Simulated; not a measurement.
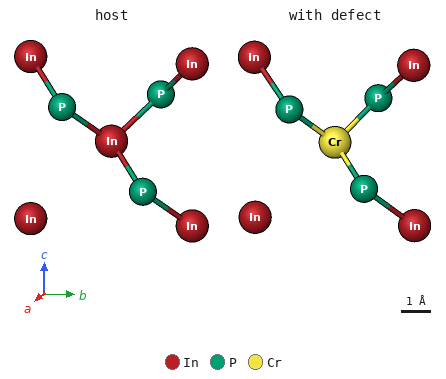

Left: perfect InP. Right: the same region with one point defect, after relaxing the atoms in a supercell of 128 sites. Style: ball-and-stick. Shown: the atoms within 4.6 Å of one point, in a slice 3.4 Å thick across the line of sight, slightly off an axis.

Level of theory: DFT, PBEsol, PAW, plane waves. (plane-wave cutoff 420 eV; k-point mesh 1 × 1 × 1; mesh shifted by (0.25, 0.25, 0.25); collinear spin) Fermi-Dirac smearing of 0.01 eV. The axes drawn are those of the host's conventional cell.

> Which defect is it?

An indium atom is replaced by chromium.

The charge state of the cell is 0.

> What does the relaxation do around it?

In the host the In atom has 4 P at 2.55 Å; the Cr atom ends with 4 P at 2.33 to 2.34 Å. Of the host's atoms, a phosphorus atom moves furthest from its site, by 0.24 Å. The Cr atom itself moves 0.05 Å from where it was put. The cell's net moment is 3.00 μB.

Timing: the PBEsol relaxation behind this (128 atoms in its input) took 18 s of wall time on one NVIDIA GB200 GPU, with 8 threads of Arm Neoverse V2. The machine was shared, so the time is rough. The program was a development build.
